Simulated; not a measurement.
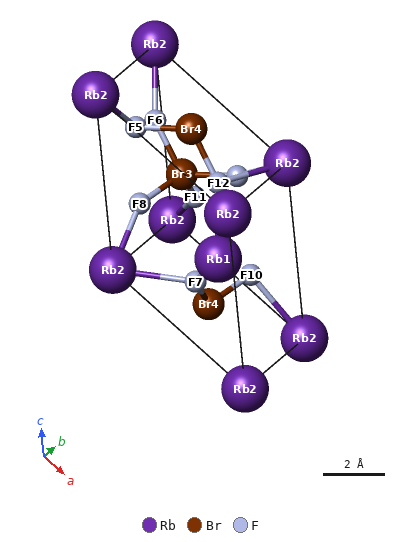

*The input geometry (ball-and-stick view of the cell of the calculation, seen slightly off an axis; atoms are numbered from 1 in the order of the input). An atom can appear more than once, as a periodic image.*

## RbBrF₄: single-point calculation

The run: single-point calculation of RbBrF₄ (I4₁/amd, 12 atoms in the cell). Method and program: DFT PBE, scalar-relativistic, plane waves, PAW, spin-polarised.

The structure was made by swapping elements on the sites of another compound; it need not be a known phase. It belongs to a series of runs on one base structure; here: zircon type (I4_1/amd, No. 141). Figures and captions count atoms from 1; the log counts them from 0 in places.

Input file:
```yaml
crystal:
  lattice:
    - [-4.0624558075, 4.0624558075, 3.6788388344]
    - [4.0624558075, -4.0624558075, 3.6788388344]
    - [4.0624558075, 4.0624558075, -3.6788388344]
  atoms:
    - { symbol: Rb, position: [0.75, 0.25, 0.5] }
    - { symbol: Rb, position: [0.0, 0.0, 0.0] }
    - { symbol: Br, position: [0.25, 0.75, 0.5] }
    - { symbol: Br, position: [0.5, 0.5, 0.0] }
    - { symbol: F, position: [0.1368, 0.3211, 0.8157], spin: 1.0 }
    - { symbol: F, position: [0.0711, 0.7554, 0.6843], spin: 1.0 }
    - { symbol: F, position: [0.5054, 0.3211, 0.1843], spin: 1.0 }
    - { symbol: F, position: [0.0711, 0.3868, 0.3157], spin: 1.0 }
    - { symbol: F, position: [0.6132, 0.9289, 0.6843], spin: 1.0 }
    - { symbol: F, position: [0.6789, 0.8632, 0.1843], spin: 1.0 }
    - { symbol: F, position: [0.2446, 0.9289, 0.3157], spin: 1.0 }
    - { symbol: F, position: [0.6789, 0.4946, 0.8157], spin: 1.0 }
basis:
  ecutwfc: 420
kpoints:
  mp_grid: { grid: [4, 4, 4] }
hamiltonian:
  xc: pbe
scf:
  occupations: { method: gaussian, width: 0.1 }
  lower_state_search: "off"
output:
  forces: true
  stress: true
  eigenvalues: true
  populations: true
magnetization:
  spin_polarized: true
```

Run as:
```bash
dft run input.yaml --threads 1 --pin off --max-ram 2560MiB --backend cpu --events-out ev --progress --plain --runs-dir out
```

Output:
```
Engine: dft, aarch64-unknown-linux-gnu
Pseudopotentials: kind: paw
Pseudopotential: Rb, paw, valence charge 9, recommended cutoff 420 eV (normal), Rb.paw
Pseudopotential: Br, paw, valence charge 7, recommended cutoff 420 eV (normal), Br.paw
Pseudopotential: F, paw, valence charge 7, recommended cutoff 420 eV (normal), F.paw
Functional definition: PBE
  parameter kappa = 0.804
  parameter beta = 0.06672455060314922
  exchange = pbe_x(kappa = kappa, mu = beta*pi^2/3)
  correlation = pbe_c(beta = beta)
Crystal: 12 atoms, lattice volume = 242.856 Å³
Basis set: ecut = 420 eV, 4785 PW (Γ), exchange–correlation on 96×96×96 points (8 copies of the dense FFT grid, shifted against one another)
Bands: 60, of which v1, the nominal top of the filled ones, is band 44 counted from 1 (43 counted from 0)
Symmetry: 16 space group operations
Space group: I41/amd (ITA 141), of the structure as read, at distance tolerance 6.2e-5 Å
Magnetic group: BNS 141.551 (UNI 1211), of the structure as read, at distance tolerance 6.2e-5 Å
k-points: 13 of 64
Non-local potential: Rb, projectors of the file, l = 0: 3, l = 1: 2, l = 2: 2
Non-local potential: Br, projectors of the file, l = 0: 2, l = 1: 2, l = 2: 2
Non-local potential: F, projectors of the file, l = 0: 2, l = 1: 2, l = 2: 1
PAW form: soft (Blöchl's): semilocal exchange-correlation on the pseudo side does not see the compensation charge
PAW one-centre angular grid: Rb, 110 points (default); XC on 64 Gauss nodes
PAW one-centre angular grid: Br, 110 points (default); XC on 64 Gauss nodes
PAW one-centre angular grid: F, 110 points (default); XC on 64 Gauss nodes
Initial density: superposition of atomic densities (chi_scale 0.1, normalization cell, long waves kept (reshape's long-wave potential 0.05 eV rms))
Starting moments: Σ|m| = 8 μB on 8 of 12 sites
Initial wavefunctions: pseudopotential atomic-orbital guess
Functional: x = pbe(κ = 0.804, μ = 0.2195149727645171), c = pbe(β = 0.06672455060314922)
SCF iter   1: F=—  HF=-18569.485447 eV  |F-HF|=—  |Δ(HF+E_count)|=         —  Δρ=6.34e-2 (↑6.26e-2 ↓6.34e-2)  dr2=3.18e1  dr2_m=6.32e0  M=3.251 μB ∫|m|=3.718 μB  β_m=0.30  ethr=3.10e-3  ⟨swp⟩=10.2  Hψ=8092  notcnv=0
preconditioner: auto → none  [metal: Δε(μ)=0.004 eV  Ē_g=11.689 eV  σ=0.100 eV  W_gap=0.02  n_scr=46 (ndim 8)  ℏωp=19.6 eV  f_vac=0.169  D(μ)=10.27/eV (n_scr^D=78)  sad-step TF]
SCF iter   2: F=—  HF=-18566.632318 eV  |F-HF|=—  |Δ(HF+E_count)|=    2.85e0  Δρ=4.75e-2 (↑4.49e-2 ↓4.75e-2)  dr2=2.10e1  dr2_m=3.30e0  M=3.909 μB ∫|m|=4.233 μB  β_m=0.30  ethr=3.10e-3  ⟨swp⟩=3.7  Hψ=2926  notcnv=0  defer=227
SCF iter   3: F=—  HF=-18558.983787 eV  |F-HF|=—  |Δ(HF+E_count)|=    7.65e0  Δρ=2.92e-2 (↑2.92e-2 ↓2.30e-2)  dr2=1.50e0  dr2_m=1.24e0  M=4.000 μB ∫|m|=4.271 μB  β_m=0.30  ethr=3.10e-3  ⟨swp⟩=4.9  Hψ=3878  notcnv=0  defer=224
SCF iter   4: F=—  HF=-18558.973375 eV  |F-HF|=—  |Δ(HF+E_count)|=   1.04e-2  Δρ=2.52e-2 (↑1.38e-2 ↓2.52e-2)  dr2=4.92e-1  dr2_m=7.85e-1  M=4.000 μB ∫|m|=4.232 μB  β_m=0.30  ethr=1.71e-3  ⟨swp⟩=2.5  Hψ=2889  notcnv=0  defer=234
SCF iter   5: F=—  HF=-18559.057479 eV  |F-HF|=—  |Δ(HF+E_count)|=   8.41e-2  Δρ=1.57e-2 (↑1.18e-2 ↓1.57e-2)  dr2=6.45e-2  dr2_m=4.06e-1  M=4.000 μB ∫|m|=4.201 μB  β_m=0.30  ethr=5.59e-4  ⟨swp⟩=2.3  Hψ=2059  notcnv=0  defer=234
SCF iter   6: F=—  HF=-18559.140988 eV  |F-HF|=—  |Δ(HF+E_count)|=   8.35e-2  Δρ=1.02e-2 (↑9.89e-3 ↓1.02e-2)  dr2=5.23e-3  dr2_m=2.22e-1  M=4.000 μB ∫|m|=4.186 μB  β_m=0.30  ethr=7.33e-5  ⟨swp⟩=2.3  Hψ=2592  notcnv=0  defer=234
SCF iter   7: F=—  HF=-18559.189616 eV  |F-HF|=—  |Δ(HF+E_count)|=   4.86e-2  Δρ=7.65e-3 (↑7.65e-3 ↓7.42e-3)  dr2=3.97e-4  dr2_m=1.26e-1  M=4.000 μB ∫|m|=4.172 μB  β_m=0.30  ethr=5.94e-6  ⟨swp⟩=2.0  Hψ=2392  notcnv=0  defer=234
Mixer restart at iter 7: flushing history
spin-set hold released at iteration 7 (site moments contracting): the magnetisation degrees of freedom join the quasi-Newton model from the next iteration; the mixer history was flushed
SCF iter   8: F=—  HF=-18559.217252 eV  |F-HF|=—  |Δ(HF+E_count)|=   2.76e-2  Δρ=5.86e-3 (↑5.62e-3 ↓5.86e-3)  dr2=6.33e-4  dr2_m=7.32e-2  M=4.000 μB ∫|m|=4.162 μB  β_m=0.65  ethr=4.51e-7  ⟨swp⟩=2.0  Hψ=2420  notcnv=0  defer=234
SCF iter   9: F=—  HF=-18559.259462 eV  |F-HF|=—  |Δ(HF+E_count)|=   4.22e-2  Δρ=1.70e-3 (↑1.56e-3 ↓1.70e-3)  dr2=2.41e-2  dr2_m=2.38e-4  M=4.000 μB ∫|m|=4.132 μB  β_m=0.46  ethr=4.51e-7  ⟨swp⟩=3.5  Hψ=3892  notcnv=0  defer=234
SCF iter  10: F=—  HF=-18559.253829 eV  |F-HF|=—  |Δ(HF+E_count)|=   5.63e-3  Δρ=2.75e-4 (↑2.75e-4 ↓2.43e-4)  dr2=4.91e-5  dr2_m=1.32e-4  M=4.000 μB ∫|m|=4.131 μB  β_m=0.71  ethr=4.51e-7  ⟨swp⟩=3.5  Hψ=3177  notcnv=0  defer=234
SCF iter  11: F=—  HF=-18559.253753 eV  |F-HF|=—  |Δ(HF+E_count)|=   7.65e-5  Δρ=9.99e-5 (↑9.99e-5 ↓9.79e-5)  dr2=8.89e-7  dr2_m=2.14e-5  M=4.000 μB ∫|m|=4.129 μB  β_m=0.86  ethr=5.58e-8  ⟨swp⟩=2.0  Hψ=2456  notcnv=0  defer=234
SCF iter  12: F=—  HF=-18559.253731 eV  |F-HF|=—  |Δ(HF+E_count)|=   2.22e-5  Δρ=1.45e-5 (↑1.45e-5 ↓1.13e-5)  dr2=1.76e-7  dr2_m=3.00e-7  M=4.000 μB ∫|m|=4.127 μB  β_m=0.88  ethr=1.01e-9  ⟨swp⟩=3.0  Hψ=3058  notcnv=0  defer=234
iter 13 did not close the SCF: its close was put off for a magnetic moment that had not settled (scf_convergence_deferred on its scf_iter line)
SCF iter  13: F=-18559.253731 eV  HF=-18559.253731 eV  |F-HF|=2.16e-8  |Δ(HF+E_count)|=   2.43e-7  Δρ=3.15e-6 (↑3.15e-6 ↓2.35e-6)  dr2=3.87e-8  dr2_m=6.99e-9  M=4.000 μB ∫|m|=4.127 μB  β_m=0.83  ethr=1.14e-10  ⟨swp⟩=16.2  Hψ=10114  notcnv=0
SCF iter  14: F=-18559.253731 eV  HF=-18559.253731 eV  |F-HF|=4.14e-9  |Δ(HF+E_count)|=   3.65e-9  Δρ=1.16e-6 (↑8.60e-7 ↓1.16e-6)  dr2=5.94e-9  dr2_m=8.28e-10  M=4.000 μB ∫|m|=4.127 μB  ethr=4.40e-11  ⟨swp⟩=2.0  Hψ=5080  notcnv=0
SCF 1 converged in 14 iterations: F = -18559.253731 eV  dr2 = 5.94e-9
  greatest PAW one-centre occupation: 0.974 electrons in one spin orbital (limit 2), on the Rb atom at site 1 (counted from 0), in its partial waves of l = 0
```

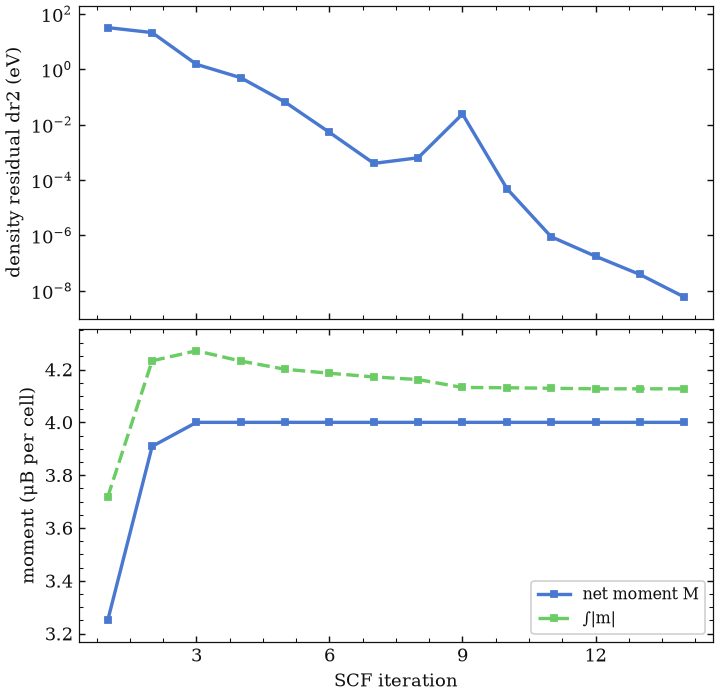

*Convergence of the self-consistent field: density residual dr2 and magnetic moment against the SCF iteration.*

The residual comes down, with one marked jump up, by a factor of about 40, at step 9. The net moment goes from 3.3 to 4.0 μB per cell.

```
SCF converged after 14 iterations
Magnetization: 4.0000 μB (46.0000 up, 42.0000 down)
Absolute magnetization: 4.1080 μB (∫|ρ↑−ρ↓|, with the PAW one-centre terms)
Spin contamination: 0.0075 ħ² per cell (⟨S²⟩ above its minimum at these occupations)
Per-site moments (μB) at R_I (Å): [(0.006750502412521739, 1.0798575926728748), (0.006750502412521969, 1.079857592672875), (0.5628269962960293, 0.8224060190014025), (0.5628269962960294, 0.8224060190014026), (0.20048831728926958, 0.822406019001403), (0.20048831728926936, 0.8224060190014032), (0.2004883172892695, 0.8224060190014028), (0.20048831728926966, 0.8224060190014026), (0.20048831728926958, 0.8224060190014025), (0.20048831728926972, 0.8224060190014026), (0.20048831728926958, 0.8224060190014029), (0.20048831728926958, 0.822406019001403)]
Free energy (F): -18559.253731 eV
Harris-Foulkes:  -18559.253731 eV  (|F-HF|=4.14e-9)
Internal energy: -18559.253731 eV  (E = F + TS)
E sigma→0 (E₀):  -18559.253731 eV
Fermi energy:    2.153169 eV
--- Per-component energies (eV) ---
  E_band       = -660.477514
  E_kinetic    = 2293.470929
  E_local      = -7256.494009  (includes V_loc(G=0)·N_el)
  E_nonlocal   = 1077.063053
  E_hartree    = 2569.418980
  E_xc         = -1420.768010
  E_vxc        = -1290.114719  (∫ρ·V_xc dr)
  E_paw        = -11332.357953  (= ΣΔE_a)
  E_vpaw       = -623.261843  (= ΣTr[D̂ρ^β])
  E_aug_tail   = 0.016321  (compensation charges beyond the density's cutoff)
  E_ewald      = -4489.603043
  E_smearing   = -0.000000  (= −TS)
  E_closure    = 0.000000  (closes the sum)
  Σ components = -18559.253731   (vs F -18559.253731, Δ=0.00e0)
--- Forces (eV/Å), atoms counted from 1 ---
  atom   1  Rb     0.00000000    -0.00000000    -0.00000000
  atom   2  Rb    -0.00000000    -0.00000000     0.00000000
  atom   3  Br     0.00000000     0.00000000     0.00000000
  atom   4  Br     0.00000000     0.00000000    -0.00000000
  atom   5  F      0.00000000     0.16643088    -0.83498625
  atom   6  F     -0.16643088     0.00000000    -0.83498625
  atom   7  F     -0.00000000    -0.16643088    -0.83498625
  atom   8  F      0.16643088    -0.00000000    -0.83498625
  atom   9  F      0.00000000    -0.16643088     0.83498625
  atom  10  F     -0.16643088    -0.00000000     0.83498625
  atom  11  F      0.00000000     0.16643088     0.83498625
  atom  12  F      0.16643088     0.00000000     0.83498625
  max |Σ_I F_I| component: 2.22e-16 eV/Å
--- Stress (GPa, compression-positive) ---
        3.997542      -0.000000      -0.000000
       -0.000000       3.997542      -0.000000
       -0.000000      -0.000000      11.922775
  P = ⅓ Tr σ = 6.6393 GPa (66.393 kbar)
--- Band table (eV; the first three rows and the last of 26) ---
  k-point 0 ↑: bands = ["-22.3605", "-22.1058", "-21.4337", "-21.2575", "-20.9099", "-20.8955", "-20.8324", "-20.8324", "-20.7841", "-20.7841", "-14.5645", "-14.5222", "-6.6992", "-6.6550", "-6.6550", "-6.5233", "-6.5233", "-6.2694", "-5.3447", "-5.2948", "-4.6763", "-4.6763", "-4.6499", "-4.6499", "-2.3361", "-2.1997", "-2.0883", "-2.0883", "-1.9999", "-1.8860", "-1.8860", "-1.8273", "-1.6513", "-1.6499", "-1.6040", "-1.5557", "-1.5557", "-1.4891", "-1.4112", "-1.3600", "-1.3600", "-0.9849", "1.5113", "1.5113", "1.7608", "1.7608", "2.5144", "2.6604", "7.1673", "9.6505", "10.5799", "10.5799", "10.7264", "10.7264", "11.1811", "11.5627", "11.6636", "12.1562", "12.4129", "12.6384"]
  k-point 1 ↑: bands = ["-22.3177", "-22.1311", "-21.4598", "-21.3302", "-20.9139", "-20.9026", "-20.8191", "-20.7861", "-20.7821", "-20.7463", "-14.5673", "-14.5374", "-6.7477", "-6.7072", "-6.5459", "-6.4945", "-6.4464", "-6.3153", "-5.2096", "-5.1495", "-4.8175", "-4.8064", "-4.7427", "-4.6558", "-2.2457", "-2.1895", "-2.0968", "-2.0751", "-2.0259", "-1.9152", "-1.9129", "-1.7943", "-1.6801", "-1.6770", "-1.6117", "-1.5720", "-1.5665", "-1.5450", "-1.5237", "-1.4550", "-1.1294", "-0.9079", "1.5023", "1.5178", "1.6807", "1.6986", "2.6163", "2.7272", "7.6261", "9.6059", "10.1881", "10.3024", "10.8411", "10.8477", "11.3141", "11.3755", "11.6701", "11.9412", "12.3206", "12.6608"]
  k-point 2 ↑: bands = ["-22.2167", "-22.2167", "-21.4374", "-21.4374", "-20.9132", "-20.9132", "-20.7975", "-20.7975", "-20.7261", "-20.7261", "-14.5614", "-14.5614", "-6.7735", "-6.7735", "-6.4120", "-6.4120", "-6.3878", "-6.3878", "-4.9992", "-4.9992", "-4.9717", "-4.9717", "-4.7813", "-4.7813", "-2.1740", "-2.1740", "-2.0661", "-2.0661", "-2.0197", "-2.0197", "-1.8101", "-1.8101", "-1.7393", "-1.7393", "-1.5938", "-1.5938", "-1.5906", "-1.5906", "-1.5602", "-1.5602", "-0.9054", "-0.9054", "1.5459", "1.5459", "1.5858", "1.5858", "2.7502", "2.7502", "8.7470", "8.7470", "10.0039", "10.0039", "11.1865", "11.1865", "11.2346", "11.2346", "11.6065", "11.6065", "12.0659", "12.0659"]
  k-point 12 ↓: bands = ["-22.1791", "-22.1791", "-21.0077", "-21.0077", "-20.4674", "-20.4674", "-20.4553", "-20.4553", "-20.3953", "-20.3953", "-13.5720", "-13.5720", "-6.5397", "-6.5397", "-6.4530", "-6.4530", "-6.4282", "-6.4282", "-4.9468", "-4.9468", "-4.0307", "-4.0307", "-3.9115", "-3.9115", "-1.9832", "-1.9832", "-1.7660", "-1.7660", "-1.4711", "-1.4711", "-1.4675", "-1.4675", "-1.4472", "-1.4472", "-1.4207", "-1.4207", "-1.3903", "-1.3903", "-1.2029", "-1.2029", "-0.4670", "-0.4670", "2.6588", "2.6588", "2.9860", "2.9860", "3.1453", "3.1453", "9.7336", "9.7336", "10.0577", "10.0577", "10.9000", "10.9000", "10.9531", "10.9531", "11.3465", "11.3465", "12.0746", "12.0746"]
--- Löwdin populations: 12 sites ---
  site symbol       q [e]    m [muB]
     0     Rb      8.1664     0.0068
     1     Rb      8.1664     0.0068
     2     Br      5.6643     1.1471
     3     Br      5.6643     1.1471
     4      F      7.4829     0.2047
     5      F      7.4829     0.2047
     6      F      7.4829     0.2047
     7      F      7.4829     0.2047
     8      F      7.4829     0.2047
     9      F      7.4829     0.2047
    10      F      7.4829     0.2047
    11      F      7.4829     0.2047
  spilling = 0.005402 (of n_electrons = 88.000000)
```

File populations.tsv:
```
# site	symbol	l	j	q_up	q_dn
# orbitals = lowdin
# n_electrons = 88.000000
# spilling = 0.005402
0	Rb	0_4S	-	0.992660	0.992345
0	Rb	0_5S	-	0.104501	0.102571
0	Rb	1_4P	-	2.989449	2.984917
1	Rb	0_4S	-	0.992660	0.992345
1	Rb	0_5S	-	0.104501	0.102571
1	Rb	1_4P	-	2.989449	2.984917
2	Br	0_4S	-	0.981961	0.980909
2	Br	1_4P	-	2.423706	1.277700
3	Br	0_4S	-	0.981961	0.980909
3	Br	1_4P	-	2.423706	1.277700
4	F	0_2S	-	0.983236	0.975183
4	F	1_2P	-	2.860566	2.663917
5	F	0_2S	-	0.983236	0.975183
5	F	1_2P	-	2.860566	2.663917
6	F	0_2S	-	0.983236	0.975183
6	F	1_2P	-	2.860566	2.663917
7	F	0_2S	-	0.983236	0.975183
7	F	1_2P	-	2.860566	2.663917
8	F	0_2S	-	0.983236	0.975183
8	F	1_2P	-	2.860566	2.663917
9	F	0_2S	-	0.983236	0.975183
9	F	1_2P	-	2.860566	2.663917
10	F	0_2S	-	0.983236	0.975183
10	F	1_2P	-	2.860566	2.663917
11	F	0_2S	-	0.983236	0.975183
11	F	1_2P	-	2.860566	2.663917
```

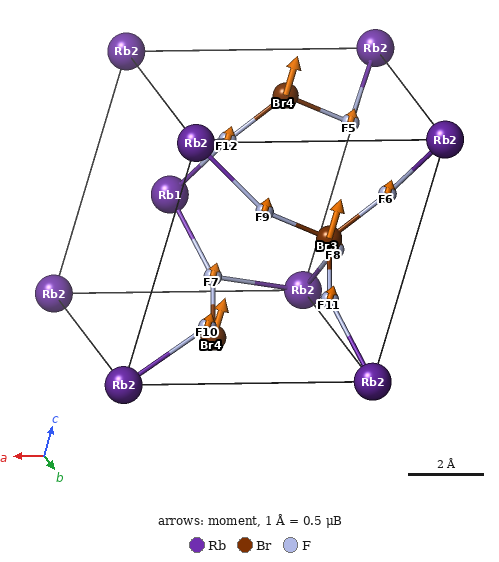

*Magnetic moments of the sites as orange arrows (ball-and-stick view of the cell of the calculation, seen at an oblique angle; atoms are numbered from 1 in the order of the input); small moments hardly show. The run is collinear, so the axis drawn is arbitrary.*

Site moments: Br3, Br4 (0.56 μB); all 8 F atoms (0.20 μB). They are counted near the atoms and needn't add up to the moment of the cell.

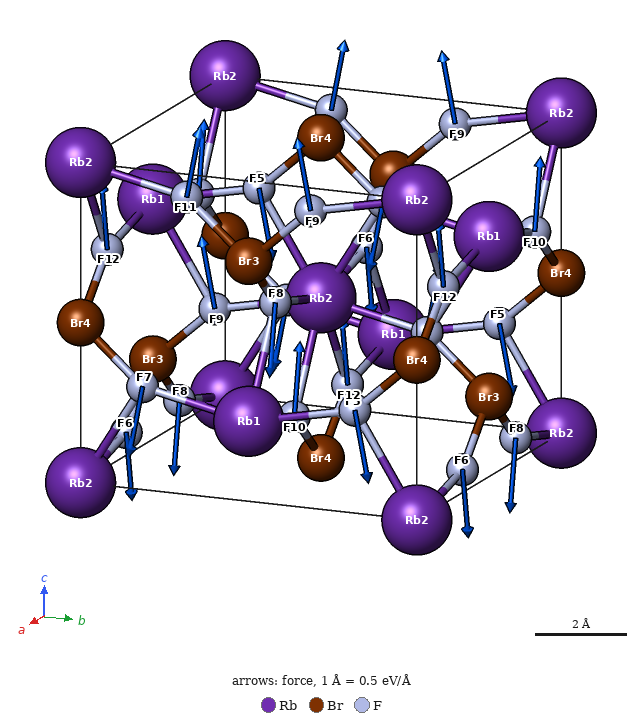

*Forces on the atoms as blue arrows (ball-and-stick view of the cell 2 times as large as that of the calculation, set on its symmetry axes, seen slightly off an axis; atoms are numbered from 1 in the order of the input).*

The largest act on all 8 F atoms (0.85 eV/Å). The geometry is not a stationary point of this energy.

Key numbers:

- outcome: converged
- space group (tolerance 0.01 Å): I4₁/amd (141)
- electrons treated: 88
- free energy: −18559.2537 eV
- Fermi energy: 2.153 eV
- gap on the k-point mesh: 0.74 eV
- net moment of the cell: 4.00 μB
- integrated absolute moment: 4.11 μB
- pressure: 6.64 GPa
- largest force (length of the vector): 0.851 eV/Å
- hardware: 1 thread of Arm Neoverse V2, 24 GiB of memory available, shared host
- wall time: 39 s
- peak memory: 0.65 GiB
